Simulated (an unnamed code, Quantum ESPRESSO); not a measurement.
# Al (Fm-3m): electron–phonon coupling with Quantum ESPRESSO, part 3 of 4

Each step names its level of theory.

So far, highest frequency, solved or plainly interpolated (cm⁻¹): step 4 (second program, linear response: Fermi–Dirac smearing of …) 277. The relaxed cell has a = 4.044 Å (conventional setting).

## (5) Deformation potentials: PseudoDojo files, cutoff 544.228 eV, Fermi–Dirac smearing of 0.1 eV

The exported deformation potentials allow the same Gaussian double-delta sums that other programs print.

This step: DFT PBE, scalar-relativistic, plane waves, PseudoDojo norm-conserving pseudopotentials (unnamed code).

Contents of input.yaml:

```yaml
crystal:
  lattice:
    - [0.0, 2.0218962797, 2.0218962797]
    - [2.0218962797, 0.0, 2.0218962797]
    - [2.0218962797, 2.0218962797, 0.0]
  atoms:
    - { symbol: Al, position: [0.0, 0.0, 0.0] }
kpoints:
  mp_grid: { grid: [10, 10, 10] }
hamiltonian:
  xc: pbe
  pseudopotentials: { kind: nc, accuracy: standard }
scf:
  occupations: { method: fermi_dirac, width: 0.1 }
  n_extra_bands: 10
output:
  eigenvalues: true
basis:
  ecutwfc: 544.228
phonons:
  method: dfpt
  qmesh: [2, 2, 2]
  temperatures: { t_max: 1000, t_step: 50 }
  qpath:
    path:
      - [[0.0, 0.0, 0.0], [0.5, 0.0, 0.5], [0.625, 0.25, 0.625]]
      - [[0.375, 0.375, 0.75], [0.0, 0.0, 0.0], [0.5, 0.5, 0.5], [0.5, 0.25, 0.75], [0.5, 0.0, 0.5]]
    npoints: 10
  electron_phonon_deformation_potentials: { window_half_width: 2.5 }
```

On the command line:

```bash
$ dft run input.yaml --threads 4 --pin off --max-ram 12288MiB --backend cpu --events-out ev --progress --plain --runs-dir out
```

Numbers of over 12 decimals in the logs are rounded to 6 here.

What it wrote:

```text
[...]
Crystal: 1 atoms, lattice volume = 16.531 Å³
Basis set: ecut = 544.228 eV, 531 PW (Γ), exchange–correlation on 48×48×48 points (8 copies of the dense FFT grid, shifted against one another)
Bands: 12, of which v1, the nominal top of the filled ones, is band 2 counted from 1 (1 counted from 0)
Symmetry: 48 space group operations
k-points: 47 of 1000
[...]
SCF iter   1: F=—  HF=-63.078596 eV  |F-HF|=—  |Δ(HF+E_count)|=         —  Δρ=2.18e-2  dr2=7.83e-2  ethr=3.10e-3  ⟨swp⟩=4.7  Hψ=3587  notcnv=0  defer=49
[...]
SCF iter   6: F=-63.057108 eV  HF=-63.057108 eV  |F-HF|=7.89e-13  |Δ(HF+E_count)|=  2.87e-10  Δρ=1.69e-7  dr2=3.56e-12  ethr=1.00e-12  ⟨swp⟩=9.1  Hψ=2922  notcnv=0
SCF 1 converged in 6 iterations: F = -63.057108 eV  dr2 = 3.56e-12
NSCF: frozen V_eff on 47 k-points
[...]
DFPT response loops at q = (0, 0, 0) (fractional): preconditioner auto → Kerker (q_TF=auto, 2.053 Å⁻¹) (partly filled bands, converged f_vac=0.000); β = 1.00, the filter's whole step (`scf.mixing.beta` (0.50) is not read by the response loops under this deck's `scf.mixing.preconditioner`; to damp them name `kerker` or `kerker_dos`, under which they read `scf.mixing.beta`, and type it under 1.00, their step now; both keys bind the ground state too); Anderson in place of MSR1; while a model of the screening serves, it and β = 1 on shorter waves in the place of filter and β
[...]
SCF converged after 6 iterations
Free energy (F): -63.057108 eV
[...]
Internal energy: -63.036705 eV  (E = F + TS)
E sigma→0 (E₀):  -63.046907 eV
Entropy (-TS):   -0.020403 eV (-20.403 meV/atom)
Fermi energy:    8.024083 eV
[...]
--- Band table (eV; the first three rows and the last of 47) ---
  k-point 0: bands = [-3.2157, 20.5101, 20.5101, 20.5101, 21.9709, 21.9709, ... 6 higher]
  k-point 1: bands = [-2.9444, 17.2246, 19.7829, 19.7829, 22.6440, 23.1052, ... 6 higher]
  k-point 2: bands = [-2.1335, 13.2355, 19.0255, 19.0255, 22.3635, 23.5125, ... 6 higher]
  k-point 46: bands = [6.3135, 7.6460, 7.9784, 9.5995, 21.3270, 22.9167, ... 6 higher]
--- Phonons (Γ-DFPT): 1 representative perturbation + reference (Σ response iterations 2) ---
  ASR residual: 1.231e-4 → 0.000e0 eV/Å²; symmetrization residual: 2.711e-20 eV/Å²
  ASR residual per site (eV/Å²): 1.23e-4
  Γ frequencies (cm⁻¹): 0.00 0.00 0.00
--- Phonons (arbitrary-q DFPT): 3 irreducible q on the 2×2×2 mesh ---
  q = [0.0000, 0.0000, 0.0000] (star 1, of the zone-centre solve; hermiticity 5.01e-29, symmetrization 6.61e-16): -0.00 0.00 0.00
  q = [0.0000, 0.0000, -0.5000] (star 4, 1 solved perturbation in 226 linear systems a pass and spin channel, the states on 116 of 1000 k-point pairs; hermiticity 7.98e-16, symmetrization 6.18e-15): 131.31 131.31 316.42
  q = [0.0000, -0.5000, -0.5000] (star 3, 2 solved perturbations in 204 linear systems a pass and spin channel, the states on 102 of 1000 k-point pairs; hermiticity 1.21e-15, symmetrization 2.84e-15): 176.05 176.05 286.15
  sum rule: each row above includes the acoustic sum rule's correction from the zone centre's row sums; it moved no ω² by more than (1.11 cm⁻¹)²
  mesh force constants: q→R imaginary residual 0.00e0; ASR residual 1.231e-4 → 0.000e0 eV/Å²; symmetrization residual 4.441e-15 eV/Å²
  interpolated dispersion: 62 rows × 3 modes
  density of states and harmonic sums: on the 26×26×26 q-mesh, interpolated from the force constants of a 2×2×2 supercell (no non-analytic term)
  largest difference from the sums on the solved wave vectors: F 5.47e-2 eV, S 8.70e-5 and C_V 3.23e-5 eV/K
  zero-point energy: 0.035532 eV/cell   skipped modes (ω ≤ 0): 3   left out of the sums: 5.69e-5 of the cell's modes: C_V's classical limit lies that fraction below 3 k_B per atom; for a crystal, a wire or a layer, F and S can be off by more, and a phonons.interpolated_qmesh denser along its periods is the remedy for the sampling
Electron–phonon deformation potentials of 2 wavevectors written to <dir>
```

Wall time 1.8 s (4 threads of Intel Xeon Platinum 8375C at 2.90GHz (Ice Lake), shared host); peak memory 0.6 GiB.

The column dr2 measures how far the density is from self-consistency, as an energy; F and HF (Harris–Foulkes) agree once it is small.

Numbers from this step:

| Quantity | Value |
| --- | --- |
| zero point energy | 0.03553 eV/cell |
| share of imaginary modes in the plain interpolation between solved wavevectors | 0 |
| highest frequency, solved or plainly interpolated | 316.4 cm⁻¹ |
| Debye temperature (second moment) | 373 K |

Allen's double-delta sum on the run's k mesh, delta = exp(-(x/sigma)^2)/(sigma sqrt(pi)); at the zone centre the sum is no linewidth. Double-delta sums:

| q1 | q2 | q3 | star | mode | omega (meV) | lambda_q, sigma 0.05 eV | lambda_q, sigma 0.1 eV | lambda_q, sigma 0.2 eV | lambda_q, sigma 0.3 eV | lambda_q, sigma 0.4 eV | half width at sigma 0.2 (meV) | <D²> at sigma 0.2 ((eV/Å)²) | nesting at sigma 0.2 (1/eV²) |
| --- | --- | --- | --- | --- | --- | --- | --- | --- | --- | --- | --- | --- | --- |
| 0 | 0 | -0.5 | 4 | 1 | 16.28 | 0.03461 | 0.3826 | 0.3353 | 0.2369 | 0.2039 | 0.09849 | 1.416 | 0.1429 |
| 0 | 0 | -0.5 | 4 | 2 | 16.28 | 0.03461 | 0.3826 | 0.3353 | 0.2369 | 0.2039 | 0.09849 | 1.416 | 0.1429 |
| 0 | 0 | -0.5 | 4 | 3 | 39.23 | 0.01351 | 0.1493 | 0.1429 | 0.1546 | 0.171 | 0.2438 | 3.506 | 0.1429 |
| 0 | -0.5 | -0.5 | 3 | 1 | 21.83 | 6.146 | 2.213 | 1.044 | 0.7503 | 0.5943 | 0.5511 | 3.738 | 0.3029 |
| 0 | -0.5 | -0.5 | 3 | 2 | 21.83 | 6.146 | 2.213 | 1.044 | 0.7503 | 0.5943 | 0.5511 | 3.738 | 0.3029 |
| 0 | -0.5 | -0.5 | 3 | 3 | 35.48 | 0.02123 | 0.7775 | 0.801 | 0.5288 | 0.3746 | 1.117 | 7.578 | 0.3029 |

Mean over the q mesh without its centre; few wavevectors enter, so none of the widths can be taken as converged. Table of coupling constant λ, lambda by Gaussian width:

| Gaussian width (eV) | coupling constant λ, lambda |
| --- | --- |
| 0.050 | 5.32 |
| 0.100 | 2.75 |
| 0.200 | 1.70 |
| 0.300 | 1.23 |
| 0.400 | 1.00 |

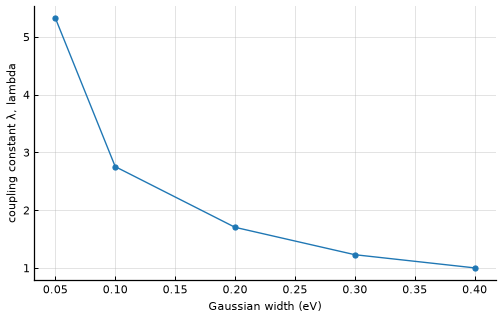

Coupling constant λ, lambda against Gaussian width.

Among the solved wavevectors the lowest mode, translations apart, is 131 cm⁻¹, so these are real on this k mesh.

## (6) Ground state with pw.x

ph.x needs a tightly converged ground state on the same k mesh; the cell is that of the step before.

This step: DFT PBE, scalar-relativistic, plane waves, PseudoDojo 0.4.1 norm-conserving pseudopotentials (Quantum ESPRESSO 7.5).

Contents of pw.in:

```
&CONTROL
  calculation = 'scf'
  prefix      = 'x'
  outdir      = './tmp'
  pseudo_dir  = './pseudo'
  tprnfor     = .true.
  tstress     = .true.
/
&SYSTEM
  ibrav       = 0
  nat         = 1
  ntyp        = 1
  ecutwfc     = 40.0
  ecutrho     = 160.0
  occupations = 'smearing'
  smearing    = 'fd'
  degauss     = 0.00734986
  nbnd        = 8
/
&ELECTRONS
  conv_thr    = 1.0d-11
  mixing_beta = 0.5
/
ATOMIC_SPECIES
 Al     26.9815  Al.upf
CELL_PARAMETERS angstrom
     0.000000000    2.021896280    2.021896280
     2.021896280    0.000000000    2.021896280
     2.021896280    2.021896280    0.000000000
ATOMIC_POSITIONS crystal
 Al     0.000000000   0.000000000   0.000000000
K_POINTS automatic
 10 10 10 0 0 0
```

On the command line:

```bash
$ OMP_NUM_THREADS=1 mpirun -n 4 pw.x -nk 4 -in pw.in > pw.x.log
```

What it wrote:

```text
[banner, memory and clock lines left out]
Program PWSCF v.7.5

     Message from routine setup:
     using ibrav=0 with symmetry is DISCOURAGED, use correct ibrav instead

     G-vector sticks info

     bravais-lattice index     =            0
     lattice parameter (alat)  =       5.4035  a.u.
     unit-cell volume          =     111.5586 (a.u.)^3
     number of atoms/cell      =            1
     number of atomic types    =            1
     number of electrons       =         3.00
     number of Kohn-Sham states=            8
     kinetic-energy cutoff     =      40.0000  Ry
     charge density cutoff     =     160.0000  Ry
     scf convergence threshold =      1.0E-11
     mixing beta               =       0.5000
     number of iterations used =            8  plain     mixing
     Exchange-correlation= PBE
                           (   1   4   3   4   0   0   0)

     celldm(1)=   5.403470  celldm(2)=   0.000000  celldm(3)=   0.000000
     celldm(4)=   0.000000  celldm(5)=   0.000000  celldm(6)=   0.000000

     crystal axes: (cart. coord. in units of alat)
               a(1) = (   0.000000   0.707107   0.707107 )
               a(2) = (   0.707107   0.000000   0.707107 )
               a(3) = (   0.707107   0.707107   0.000000 )

     reciprocal axes: (cart. coord. in units 2 pi/alat)
               b(1) = ( -0.707107  0.707107  0.707107 )
               b(2) = (  0.707107 -0.707107  0.707107 )
               b(3) = (  0.707107  0.707107 -0.707107 )

     PseudoPot. # 1 for Al read from file:
     ./pseudo/Al.upf
     Pseudo is Norm-conserving + core correction, Zval =  3.0
     Using radial grid of 1876 points,  6 beta functions with:
                l(1) =   0
                l(2) =   0
                l(3) =   1
                l(4) =   1
                l(5) =   2
                l(6) =   2

     atomic species   valence    mass     pseudopotential
     Al                3.00    26.98150     Al( 1.00)

     48 Sym. Ops., with inversion, found

   Cartesian axes

     site n.     atom                  positions (alat units)
         1        Al     tau(   1) = (   0.0000000   0.0000000   0.0000000  )

     number of k points=    47  Fermi-Dirac smearing, width (Ry)=  0.0073
                       cart. coord. in units 2pi/alat
        k(    1) = (   0.0000000   0.0000000   0.0000000), wk =   0.0020000
        k(    2) = (   0.0707107   0.0707107  -0.0707107), wk =   0.0160000
        k(    3) = (   0.1414214   0.1414214  -0.1414214), wk =   0.0160000
        k(    4) = (   0.2121320   0.2121320  -0.2121320), wk =   0.0160000
        k(    5) = (   0.2828427   0.2828427  -0.2828427), wk =   0.0160000
        k(    6) = (  -0.3535534  -0.3535534   0.3535534), wk =   0.0080000
        k(    7) = (   0.1414214  -0.0000000   0.0000000), wk =   0.0120000
        k(    8) = (   0.2121320   0.0707107  -0.0707107), wk =   0.0480000
        k(    9) = (   0.2828427   0.1414214  -0.1414214), wk =   0.0480000
        k(   10) = (   0.3535534   0.2121320  -0.2121320), wk =   0.0480000
        k(   11) = (  -0.2828427  -0.4242641   0.4242641), wk =   0.0480000
        k(   12) = (  -0.2121320  -0.3535534   0.3535534), wk =   0.0480000
        k(   13) = (  -0.1414214  -0.2828427   0.2828427), wk =   0.0480000
        k(   14) = (  -0.0707107  -0.2121320   0.2121320), wk =   0.0480000
        k(   15) = (   0.0000000  -0.1414214   0.1414214), wk =   0.0240000
        k(   16) = (   0.2828427  -0.0000000   0.0000000), wk =   0.0120000
[...]
k(   40) = (   0.0000000  -0.2828427   0.4242641), wk =   0.0480000
        k(   41) = (  -0.1414214  -0.5656854   0.7071068), wk =   0.0480000
        k(   42) = (  -0.0707107  -0.4949747   0.6363961), wk =   0.0960000
        k(   43) = (  -0.0000000  -0.4242641   0.5656854), wk =   0.0480000
        k(   44) = (  -0.7071068   0.1414214   0.0000000), wk =   0.0240000
        k(   45) = (  -0.1414214  -0.4242641   0.7071068), wk =   0.0480000
        k(   46) = (  -0.0707107  -0.3535534   0.6363961), wk =   0.0480000
        k(   47) = (  -0.7071068   0.2828427   0.0000000), wk =   0.0240000

     Dense  grid:     3839 G-vectors     FFT dimensions: (  24,  24,  24)

     Initial potential from superposition of free atoms

     starting charge       2.9976, renormalised to       3.0000
     Starting wfcs are    4 randomized atomic wfcs +    4 random wfcs

     Self-consistent Calculation

     iteration #  1     ecut=    40.00 Ry     beta= 0.50
     Davidson diagonalization with overlap
     ethr =  1.00E-02,  avg # of iterations =  6.7

     Threshold (ethr) on eigenvalues was too large:
     Diagonalizing with lowered threshold

     Davidson diagonalization with overlap
     ethr =  1.96E-04,  avg # of iterations =  3.2

     total energy              =      -4.63490986 Ry
     estimated scf accuracy    <       0.00579715 Ry

     iteration #  2     ecut=    40.00 Ry     beta= 0.50
     Davidson diagonalization with overlap
     ethr =  1.93E-04,  avg # of iterations =  1.1

     total energy              =      -4.63456846 Ry
     estimated scf accuracy    <       0.00129772 Ry

     iteration #  3     ecut=    40.00 Ry     beta= 0.50
     Davidson diagonalization with overlap
     ethr =  4.33E-05,  avg # of iterations =  2.3

     total energy              =      -4.63459943 Ry
     estimated scf accuracy    <       0.00000186 Ry

     iteration #  4     ecut=    40.00 Ry     beta= 0.50
     Davidson diagonalization with overlap
     ethr =  6.19E-08,  avg # of iterations =  4.5

     total energy              =      -4.63460101 Ry
     estimated scf accuracy    <       0.00000002 Ry

     iteration #  5     ecut=    40.00 Ry     beta= 0.50
     Davidson diagonalization with overlap
     ethr =  5.40E-10,  avg # of iterations =  2.4

     total energy              =      -4.63460102 Ry
     estimated scf accuracy    <          3.2E-10 Ry

     iteration #  6     ecut=    40.00 Ry     beta= 0.50
     Davidson diagonalization with overlap
     ethr =  1.08E-11,  avg # of iterations =  2.3

     total energy              =      -4.63460102 Ry
     estimated scf accuracy    <          1.4E-11 Ry

     iteration #  7     ecut=    40.00 Ry     beta= 0.50
     Davidson diagonalization with overlap
     ethr =  4.60E-13,  avg # of iterations =  1.9

     End of self-consistent calculation

          k = 0.0000 0.0000 0.0000 (   531 PWs)   bands (ev):

    -3.2156  20.5101  20.5101  20.5101  21.9710  21.9710  21.9710  24.3734

          k = 0.0707 0.0707-0.0707 (   495 PWs)   bands (ev):

    -2.9443  17.2247  19.7829  19.7829  22.6441  23.1053  23.1053  25.9954

          k = 0.1414 0.1414-0.1414 (   483 PWs)   bands (ev):

    -2.1335  13.2356  19.0256  19.0256  22.3636  23.5125  23.5125  25.5996

          k = 0.2121 0.2121-0.2121 (   483 PWs)   bands (ev):

    -0.7920   9.5457  18.6753  18.6753  21.7700  21.7700  22.1950  25.7645

          k = 0.2828 0.2828-0.2828 (   477 PWs)   bands (ev):

     1.0656   6.2625  18.7708  18.7708  20.3274  20.3274  22.4103  24.2300

          k =-0.3536-0.3536 0.3536 (   476 PWs)   bands (ev):

     3.3178   3.5332  19.2876  19.2876  19.3557  19.3557  23.0333  23.1471

          k = 0.1414-0.0000 0.0000 (   495 PWs)   bands (ev):

    -2.8540  18.3866  18.3866  18.6749  21.1877  23.8062  24.6155  24.6156

          k = 0.2121 0.0707-0.0707 (   483 PWs)   bands (ev):

    -2.2233  14.7023  17.4116  18.8141  21.2193  22.0217  25.0052  25.9297

          k = 0.2828 0.1414-0.1414 (   482 PWs)   bands (ev):

    -1.0594  10.9379  16.8884  18.4838  19.2101  24.0523  24.5374  24.9969

          k = 0.3536 0.2121-0.2121 (   477 PWs)   bands (ev):

     0.6252   7.5285  16.8228  17.5273  18.4980  23.0237  24.7602  26.0901

          k =-0.2828-0.4243 0.4243 (   471 PWs)   bands (ev):

     2.8091   4.5540  16.3329  17.2175  18.9370  21.8907  24.7810  25.5345

          k =-0.2121-0.3536 0.3536 (   475 PWs)   bands (ev):

     2.0285   5.4919  15.6101  18.0728  19.8513  21.1957  24.0989  26.3130

          k =-0.1414-0.2828 0.2828 (   484 PWs)   bands (ev):

     0.0069   8.6139  15.3710  19.3775  20.9531  21.2191  23.7254  27.2155

          k =-0.0707-0.2121 0.2121 (   483 PWs)   bands (ev):

    -1.5059  12.1313  15.6341  20.9179  21.3083  22.9809  23.6730  24.5151

          k = 0.0000-0.1414 0.1414 (   489 PWs)   bands (ev):

    -2.4933  15.6250  16.7089  21.2135  22.2905  23.4701  23.7318  24.6145

          k = 0.2828-0.0000 0.0000 (   480 PWs)   bands (ev):

    -1.7745  16.2595  16.2595  16.3412  18.6421  19.6525  28.1122  28.1122

          k = 0.3536 0.0707-0.0707 (   481 PWs)   bands (ev):

[...]
k = 0.4243 0.1414-0.1414 (   475 PWs)   bands (ev):

[...]
k =-0.2121-0.4950 0.4950 (   477 PWs)   bands (ev):

[...]
k =-0.1414-0.4243 0.4243 (   471 PWs)   bands (ev):

[...]
k =-0.0707-0.3536 0.3536 (   477 PWs)   bands (ev):

[...]
k = 0.0000-0.2828 0.2828 (   475 PWs)   bands (ev):

[...]
k = 0.4243 0.0000-0.0000 (   480 PWs)   bands (ev):

[...]
k = 0.4950 0.0707-0.0707 (   471 PWs)   bands (ev):

[...]
k =-0.1414-0.5657 0.5657 (   476 PWs)   bands (ev):

[...]
k =-0.0707-0.4950 0.4950 (   471 PWs)   bands (ev):

[...]
k =-0.0000-0.4243 0.4243 (   484 PWs)   bands (ev):

[...]
k = 0.5657-0.0000 0.0000 (   468 PWs)   bands (ev):

[...]
k =-0.0707-0.6364 0.6364 (   468 PWs)   bands (ev):

[...]
k = 0.0000-0.5657 0.5657 (   474 PWs)   bands (ev):

[...]
k =-0.7071 0.0000 0.0000 (   468 PWs)   bands (ev):

[...]
k = 0.2828 0.1414 0.0000 (   480 PWs)   bands (ev):

[...]
k = 0.3536 0.2121-0.0707 (   480 PWs)   bands (ev):

[...]
k =-0.2828-0.4243 0.5657 (   476 PWs)   bands (ev):

[...]
k =-0.2121-0.3536 0.4950 (   472 PWs)   bands (ev):

[...]
k = 0.4243 0.1414-0.0000 (   471 PWs)   bands (ev):

[...]
k =-0.2121-0.4950 0.6364 (   474 PWs)   bands (ev):

[...]
k =-0.1414-0.4243 0.5657 (   472 PWs)   bands (ev):

[...]
k =-0.0707-0.3536 0.4950 (   478 PWs)   bands (ev):

[...]
k = 0.0000-0.2828 0.4243 (   482 PWs)   bands (ev):

     1.4154   9.3123  10.8123  15.1123  21.7848  22.5612  24.0965  29.0053

          k =-0.1414-0.5657 0.7071 (   471 PWs)   bands (ev):

     2.7977   9.7873  10.6483  12.1101  17.3385  19.5182  28.9431  33.0824

          k =-0.0707-0.4950 0.6364 (   476 PWs)   bands (ev):

     4.7298   8.0311   8.5337  11.8361  18.3721  22.0388  27.8091  30.5510

          k =-0.0000-0.4243 0.5657 (   475 PWs)   bands (ev):

     5.5357   6.6462   8.1069  12.5198  19.2450  25.4109  26.4858  27.7323

          k =-0.7071 0.1414 0.0000 (   470 PWs)   bands (ev):

     5.3166   6.6588  10.3142  11.7682  17.0111  19.2158  31.3336  31.4013

          k =-0.1414-0.4243 0.7071 (   481 PWs)   bands (ev):

     3.8337   8.3119   9.7178  10.9664  21.6440  23.0141  24.2867  29.8840

          k =-0.0707-0.3536 0.6364 (   478 PWs)   bands (ev):

     5.9716   6.2116   9.5095  10.1680  22.6197  23.0671  25.5976  27.0725

          k =-0.7071 0.2828 0.0000 (   476 PWs)   bands (ev):

     6.3135   7.6460   7.9785   9.5995  21.3270  22.9168  26.2033  27.6208

     the Fermi energy is     8.0241 ev

!    total energy              =      -4.63460102 Ry
     estimated scf accuracy    <          2.6E-13 Ry
     smearing contrib. (-TS)   =      -0.00149958 Ry
     internal energy E=F+TS    =      -4.63310145 Ry

     The total energy is F=E-TS. E is the sum of the following terms:
     one-electron contribution =       2.92499303 Ry
     hartree contribution      =       0.00708383 Ry
     xc contribution           =      -2.16533630 Ry
     ewald contribution        =      -5.39984200 Ry

     convergence has been achieved in   7 iterations

     Forces acting on atoms (cartesian axes, Ry/au):

     atom    1 type  1   force =     0.00000000    0.00000000    0.00000000

     Total force =     0.000000     Total SCF correction =     0.000000

     Computing stress (Cartesian axis) and pressure

          total   stress  (Ry/bohr**3)                   (kbar)     P=       -3.72
  -0.00002527   0.00000000   0.00000000           -3.72        0.00        0.00
   0.00000000  -0.00002527   0.00000000            0.00       -3.72        0.00
   0.00000000   0.00000000  -0.00002527            0.00        0.00       -3.72

     XML data file, charge density, pseudopotentials, collected wavefunctions
```

This step gave:

```yaml
pressure: -0.3720 GPa
```

With these potentials, mesh and smearing the cell is at -0.37 GPa.

[end of part 3 of 4]

[Logs are printed without paths, hosts, clocks, repeated set-up lines and the standing remarks that a program may print on its own settings, such as how far it seeks lower states.]

[Hosts, paths, dates, database ids (printed as entryN), source tags and the programs' standing remarks are cut or masked in the printed files.]
